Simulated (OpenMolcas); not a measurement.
# BN2H5 (SMILES NBN): SOS-MP2/6-311++G(2d,2p) (RICD fitting, electric field 0.005 a.u., field axis z)

Aim: the energy change on altering one bond length of BN2H5 at SOS-MP2/6-311++G(2d,2p) (RICD fitting, electric field 0.005 a.u., field axis z), from 2 runs. 

Program for the calculation: OpenMolcas 26.06.

6 further runs of the same task are left out: 1 that didn't finish, 5 set aside as unsound or not needed.

## Step 1: The system as given

The species is BN2H5 (8 atoms), meant as a singlet with charge 0. SMILES: `NBN`. Geometry: relaxed at PBE0-D4/def2-TZVP.

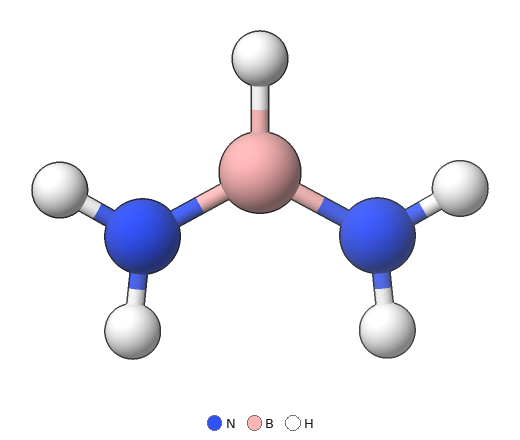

The structure, seen from a chosen angle (nitrogen blue, boron pink, hydrogen white).

## Step 2: The energy at SOS-MP2/6-311++G(2d,2p) (RICD fitting, electric field 0.005 a.u., field axis z)

Input file test.input:

```
&GATEWAY
  BasLib=$CurrDir
  Coord
  8
  angstrom
  N       -0.971000       0.516500      -0.581100
  B        0.194200       0.386600       0.200500
  N        0.848200      -0.845200       0.401400
  H       -1.426800      -0.244500      -1.053400
  H       -1.423900       1.400900      -0.713700
  H        0.649700       1.368600       0.718000
  H        1.676700      -0.919800       0.960900
  H        0.545000      -1.720300       0.011600
  Basis=6-311ppG2d2p
  Group=NoSym
  RICD
  aCD

&SEWARD

&FFPT
  Dipole
  Z -0.005

&SCF
  PrOrbitals=1 2

&MBPT2
  SOSMP2
  Frozen=3
```

The basis set 6-311++G(2d,2p) is read from a file made from the Basis Set Exchange's data (not shown).

Started as:

```console
$ export MOLCAS_MEM=1860
$ pymolcas test.input > test.log
```

Log:

```text
--- Start Module: gateway ---

                                              &GATEWAY

                       available to each process: 1.9 GB of memory, 1 thread

 Basis Set     1 Label: N.6-311PPG2D2P
 Basis set is read from library:.
 basistype.tbl is not found

 Basis Set     2 Label: B.6-311PPG2D2P
 Basis set is read from library:.
 basistype.tbl is not found

 Basis Set     3 Label: N.6-311PPG2D2P
 Basis set is read from library:.
 basistype.tbl is not found

 Basis Set     4 Label: H.6-311PPG2D2P
 Basis set is read from library:.
 basistype.tbl is not found

++    Symmetry information:
      ---------------------

                    Character Table for C1

                             E
                    a        1  x, y, xy, Rz, z, xz, Ry, yz, Rx, I
--

++    Basis set information:
      ----------------------

      Basis set label: N.6-311PPG2D2P.........

      Electronic valence basis set:
      ------------------
      Associated Effective Charge   7.000000 au
      Associated Actual Charge      7.000000 au
      Nuclear Model: Point charge

      Shell  nPrim  nBasis  Cartesian Spherical Contaminant
         s      12       5        X
         p       6       4        X
         d       2       2                 X

      Basis set label: B.6-311PPG2D2P.........

      Electronic valence basis set:
      ------------------
      Associated Effective Charge   5.000000 au
      Associated Actual Charge      5.000000 au
      Nuclear Model: Point charge

      Shell  nPrim  nBasis  Cartesian Spherical Contaminant
         s      12       5        X
         p       6       4        X
         d       2       2                 X

      Basis set label: N.6-311PPG2D2P.........

      Electronic valence basis set:
      ------------------
      Associated Effective Charge   7.000000 au
      Associated Actual Charge      7.000000 au
      Nuclear Model: Point charge

      Shell  nPrim  nBasis  Cartesian Spherical Contaminant
         s      12       5        X
         p       6       4        X
         d       2       2                 X

      Basis set label: H.6-311PPG2D2P.........

      Electronic valence basis set:
      ------------------
      Associated Effective Charge   1.000000 au
      Associated Actual Charge      1.000000 au
      Nuclear Model: Point charge

      Shell  nPrim  nBasis  Cartesian Spherical Contaminant
         s       6       4        X
         p       2       2        X
--

++    Molecular structure info:
      -------------------------

                    ************************************************
                    **** Cartesian Coordinates / bohr, angstrom ****
                    ************************************************

     Center  Label                x              y              z                     x              y              z
        1      N1              -1.834924       0.976044      -1.098120             -0.971000       0.516500      -0.581100
        2      B2               0.366985       0.730568       0.378890              0.194200       0.386600       0.200500
        3      N3               1.602866      -1.597197       0.758536              0.848200      -0.845200       0.401400
[... 4 lines of this table left out ...]
        8      H8               1.029901      -3.250896       0.021921              0.545000      -1.720300       0.011600

                    ***************************************
                    *    InterNuclear Distances / bohr    *
                    ***************************************

               1 N1            2 B2            3 N3            4 H4            5 H5            6 H6
    1 N1       0.000000
    2 B2       2.662747        0.000000
    3 N3       4.678369        2.662709        0.000000
    4 H4       1.899097        4.052215        5.227718        0.000000
    5 H5       1.894317        4.001052        6.394664        3.174934        0.000000
    6 H6       4.242595        2.267365        4.242655        5.991297        4.762194        0.000000
    7 H7       6.394716        4.000999        1.894461        7.107266        7.973582        4.762149
    8 H8       5.227689        4.052029        1.898845        5.070740        7.107108        5.991137

               7 H7            8 H8
    7 H7       0.000000
    8 H8       3.174917        0.000000

                    *******************************************
                    *    InterNuclear Distances / angstrom    *
                    *******************************************

               1 N1            2 B2            3 N3            4 H4            5 H5            6 H6
    1 N1       0.000000
    2 B2       1.409065        0.000000
    3 N3       2.475686        1.409045        0.000000
    4 H4       1.004959        2.144340        2.766389        0.000000
    5 H5       1.002429        2.117266        3.383911        1.680103        0.000000
    6 H6       2.245084        1.199838        2.245117        3.170458        2.520045        0.000000
    7 H7       3.383938        2.117238        1.002506        3.761003        4.219438        2.520021
    8 H8       2.766374        2.144241        1.004826        2.683320        3.760920        3.170373

               7 H7            8 H8
    7 H7       0.000000
    8 H8       1.680094        0.000000

[... 78 lines left out ...]
      Nuclear repulsion energy =   68.85259480
[... 29 lines left out ...]
      Nuclear repulsion energy =   68.85374389
[... 43 lines left out ...]
++ Convergence information
                                   SCF        iterations: Energy and convergence statistics
[... 14 lines left out ...]
       Convergence after  10 Iterations
[... 3 lines left out ...]
 *                                             SCF/KS-DFT Program, Final results                                             *
 *                                                       Final Results                                                       *
[... 51 lines left out ...]
  Index Energy  Occupation Coefficients ...

    1  -15.5339    2.0000          1 N1     1s     ( 0.558),     2 N1     1s     ( 0.468),

    2  -15.5278    2.0000         55 N3     1s     ( 0.558),    56 N3     1s     ( 0.468),
[... 22 lines of this table left out ...]
   10   -0.4802    2.0000         31 B2     1s     ( 0.154),    38 B2     2py    ( 0.178),   102 H6     1s     ( 0.176),   103 H6     1s     ( 0.293),
                                 104 H6     1s     ( 0.151),

   11   -0.4597    2.0000          7 N1     2px    ( 0.155),     8 N1     2px    ( 0.150),    14 N1     2pz    (-0.137),    15 N1     2pz    (-0.221),
                                  16 N1     2pz    (-0.217),    42 B2     2pz    (-0.113),    61 N3     2px    ( 0.141),    62 N3     2px    ( 0.139),
                                  68 N3     2pz    (-0.125),    69 N3     2pz    (-0.202),    70 N3     2pz    (-0.196),
[... 15 lines of this table left out ...]
   18    0.1070    0.0000         40 B2     2py    ( 5.928),    85 H4     1s     ( 2.991),    95 H5     1s     (-3.480),   105 H6     1s     (-5.553),
                                 125 H8     1s     ( 3.579),

   19    0.1156    0.0000         32 B2     1s     (-7.205),

   20    0.1350    0.0000         36 B2     2px    (-5.551),    40 B2     2py    ( 4.106),    95 H5     1s     (-5.357),   115 H7     1s     ( 6.544),
[... 8 lines of this table left out ...]
   24    0.2209    0.0000         13 N1     2py    (-3.052),    31 B2     1s     (-4.663),    40 B2     2py    ( 3.052),    59 N3     1s     ( 3.184),
                                 105 H6     1s     (-5.029),

   25    0.2232    0.0000          9 N1     2px    ( 2.571),    31 B2     1s     (-2.443),    59 N3     1s     (-2.180),    94 H5     1s     ( 1.407),
                                  95 H5     1s     ( 1.756),   105 H6     1s     (-2.163),

[... 31 lines of this table left out ...]
   37    0.5312    0.0000          5 N1     1s     ( 5.313),    31 B2     1s     (-8.334),    39 B2     2py    ( 4.571),    59 N3     1s     ( 7.334),

--

++    Molecular charges:
      ------------------

      Mulliken charges per centre and basis function type
      ---------------------------------------------------

                N1      B2      N3      H4      H5      H6      H7      H8
      1s       3.5066  2.6637  3.5127  0.8082  0.7862  1.0326  0.7783  0.8059
      2px      1.3793  0.4834  1.3362  0.0230  0.0232  0.0039  0.0319  0.0183
      2pz      1.5617  0.3997  1.5284  0.0282  0.0239  0.0044  0.0279  0.0255
[... 8 lines of this table left out ...]
      N-E     -0.5362  0.5916 -0.5332  0.1196  0.1393 -0.0509  0.1480  0.1217

      Total electronic charge=   24.000000

      Total            charge=   -0.000000
--

++    Molecular properties:
      ---------------------

      Charge (e):
                      =   -0.0000
      Dipole Moment (debye):
      Origin of the operator (angstrom)=    0.0100   -0.0105   -0.0088
                   X= -4.1620E-01               Y= -1.0012E+00               Z= -1.6992E-01           Total=  1.0975E+00
      Quadrupole Moment (debye*angstrom):
      Origin of the operator (angstrom)=    0.0100   -0.0105   -0.0088
                  XX= -1.7456E+01              XY= -1.7484E+00              XZ=  3.1968E+00              YY= -1.6764E+01
                  YZ= -1.4911E-03              ZZ= -2.0350E+01
      In traceless form (debye*angstrom)
                  XX=  1.1012E+00              XY= -2.6226E+00              XZ=  4.7952E+00              YY=  2.1388E+00
                  YZ= -2.2366E-03              ZZ= -3.2400E+00
--

--- Stop Module: scf /rc=_RC_ALL_IS_WELL_ ---
--- Module scf spent 2 seconds ---

--- Start Module: mbpt2 ---

                                               &MBPT2

                       available to each process: 1.9 GB of memory, 1 thread

WARNING!
Default frozen orbitals as non valence orbitals is overwritten by user input.
Default values:   3

      Cartesian coordinates in angstrom:
      -----------------------------------------------------
      No.  Label        X            Y            Z
      -----------------------------------------------------
       1   N1        -0.97100000   0.51650000  -0.58110000
       2   B2         0.19420000   0.38660000   0.20050000
       3   N3         0.84820000  -0.84520000   0.40140000
[... 4 lines of this table left out ...]
       8   H8         0.54500000  -1.72030000   0.01160000
      -----------------------------------------------------
      Nuclear repulsion energy =   68.85374389

      Contents of RUNFILE file:
      -------------------------

      Symmetry species                           1
                                                 a
      Number of basis functions                131
      Frozen occupied orbitals                   3
      Active occupied orbitals                   9
      Active external orbitals                 119
      Deleted external orbitals                  0

      Reference numbers of frozen occupied orbitals according to the original input sequence
      symmetry species 1                        1  2  3

      Energies of the active occupied orbitals

      symmetry species 1                    -1.161017     -1.121786     -0.714011     -0.685399     -0.655004
                                            -0.589943     -0.480222     -0.459728     -0.378851

      Energies of the active external orbitals

      symmetry species 1                     0.032833      0.054452      0.063936      0.080906      0.089610
                                             0.107013      0.115565      0.135026      0.153752      0.198795
                                             0.218206      0.220938      0.223174      0.232934      0.255514
                                             0.264719      0.273927      0.299714      0.308197      0.325877
[... 19 lines of this table left out ...]
                                             6.441899     15.920839     37.057093     37.095645

      ********************************************************************************************************
      *                                               Results                                                *
      ********************************************************************************************************

       Opposite-Spin (OS) scaling factor    =        1.3000000000
       SCF energy                           =     -136.6282590886 a.u.
       SOS 2nd-order correlation energy     =       -0.4829155866 a.u.

       Total SOS-MP2 energy                 =     -137.1111746752 a.u.

::    Total MBPT2 energy                             -137.1111746752

       Zeroth-order energy (E0)             =      -20.9220810753 a.u.

       Shanks-type energy S1(E)             =     -137.1131986368 a.u.

--- Stop Module: mbpt2 /rc=_RC_ALL_IS_WELL_ ---

.##################.
.# Happy landing! #.
.##################.

    Timing: Wall=4.69 User=4.26 System=0.42
```

Wall time 5.1 s (1 thread of Arm Neoverse V1, shared host).

[end of part 1 of 2]
